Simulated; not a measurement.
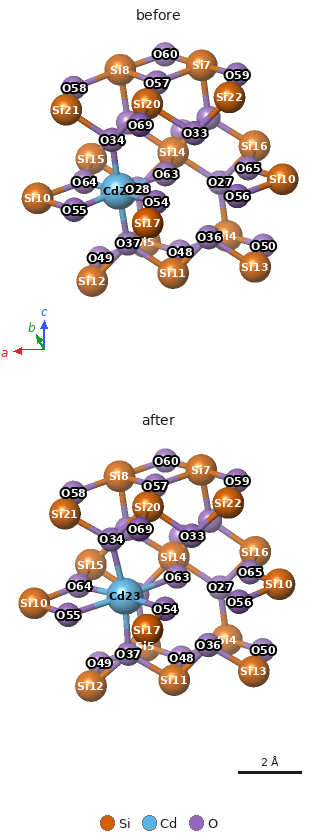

The structure of a defect cell of composition Si22CdO48 before (top) and after (bottom) a relaxation, at one scale.

Style: ball-and-stick. Shown: the atoms within 4.2 Å of the atom that moves most (axes of the cell of the calculation, reduced to other axes (origin shifted)), from a free direction. Lengths and directions refer to the drawn axes.

Method: DFT, PBEsol, PAW, plane waves. Settings: plane-wave cutoff 420 eV; k-point mesh 1 × 1 × 1; mesh shifted by (0.25, 0.25, 0.25); collinear spin; atoms relaxed in a fixed cell; force threshold 0.03 eV/Å; at most 80 steps.

Summarise the run.

Answer. Over 7 geometry steps the energy falls by 6.025 eV per cell of the calculation. Largest force component: 6.6 eV/Å at the start, 0.023 eV/Å at the end. The atom that moves furthest is an O atom (0.39 Å along [−3 −1 1]). By element the largest moves are O 0.39 Å, Cd 0.20 Å, Si 0.11 Å. The cell doesn't change. Some distances before and after: Cd–O 1.752 → 2.084 Å, Cd–O 1.786 → 2.028 Å, Cd–O 1.816 → 2.029 Å, Cd–O 1.796 → 2.002 Å. Among the angles between lasting bonds that change: O–Cd–O 84.0° → 71.8°, Si–O–Cd 132.4° → 120.7°, O–Si–O 91.0° → 80.8°. The program noted that the starting moments weren't kept.

Limits of the set-up: the periodic images lie only 8.0 Å apart, so the values are limited by the cell's size.

Time and hardware: a run of the PBEsol relaxation behind this (71 atoms in its input) took 8 s on one NVIDIA GB200 GPU, with 8 threads of Arm Neoverse V2. The command was `dft run in.yaml --threads 8 --pin off --max-ram 118750MiB --runs-dir r --events-out ev --progress --plain --backend cuda --devices 0, --max-vram 170GiB`. The host was shared, so the time is rough. The program was a development build.
